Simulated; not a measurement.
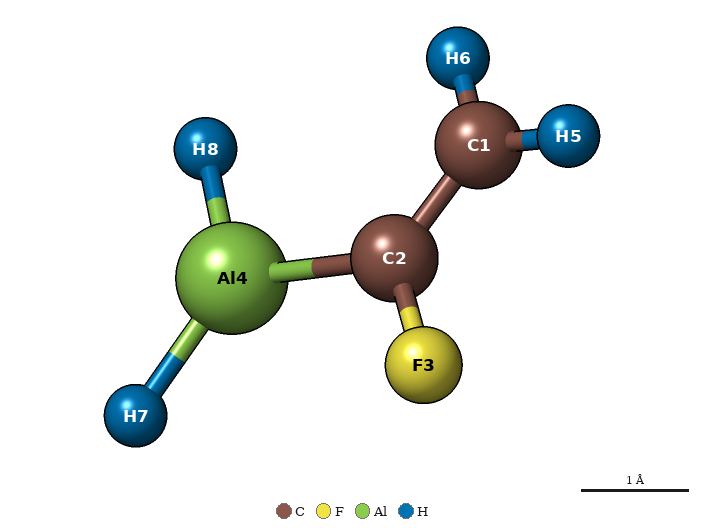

Atoms carry their numbers in the input. The geometry was computed by an optimisation with PBE0-D4/def2-TZVP. No frequency run is at hand to confirm it as a minimum.

> How are the neighbours of atom 2 arranged?

C2 has 3 neighbours (C1 at 1.33, F3 at 1.36, Al4 at 1.96 Å); the arrangement is trigonal planar.

> How are the neighbours of atom 4 arranged?

Al4 has 3 neighbours (C2 at 1.96, H7 at 1.58, H8 at 1.58 Å); the arrangement is trigonal planar.

> Describe the coordination of atom 1.

C1 has 3 neighbours (C2 at 1.33, H5 at 1.09, H6 at 1.08 Å); the arrangement is trigonal planar.

Timing: the PBE0-D4/def2-TZVP run behind this (8 atoms in its input) needed 26 s (wall time) on 2 threads of Arm Neoverse V1. The host was shared, so the time is rough. The program was a development build.
